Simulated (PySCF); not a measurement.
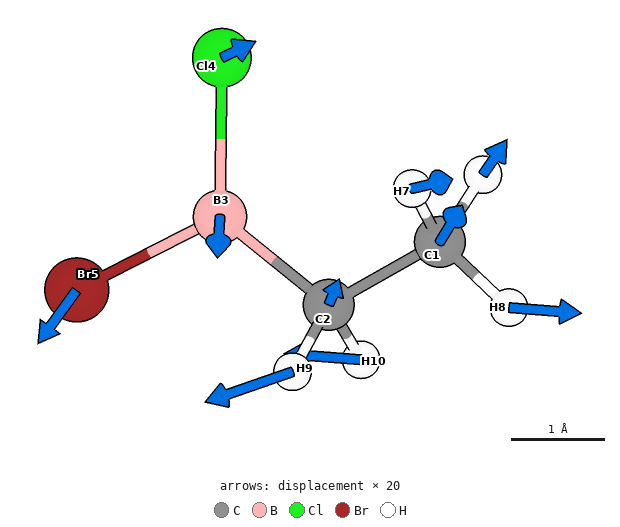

This is a relaxation of C2H5BBrCl. The starting structure is drawn; blue arrows show the displacements, magnified 20 times. The two geometries are superimposed by the best rigid fit.

Style: ball-and-stick. Shown at a tilt.

The start comes from GFN2-xTB. Its atoms were then displaced at random by about 0.01 Å.

Method: PBE0-D3(BJ)/def2-SVP geometry optimisation, gas phase (PySCF). 

### What did the optimiser do to the structure, and how much energy did it gain?

The atom that moves furthest after the best rigid fit is an H atom (0.053 Å). By element the largest moves are H 0.053 Å, Br 0.036 Å, C 0.035 Å, B 0.029 Å, Cl 0.022 Å. Near-neighbour distances that change, for instance: C–H 1.073 → 1.106 Å, B–Cl 1.717 → 1.750 Å, C–C 1.503 → 1.522 Å, C–H 1.088 → 1.100 Å. Bond angles that change, for instance: C–C–H 107.9° → 111.2°, B–C–H 108.9° → 106.3°, C–B–Cl 124.5° → 122.4°. The energy falls by 8.89 kJ/mol in 4 geometry steps. Cost: 35 s on 1 thread of Arm Neoverse V1, on a shared host.
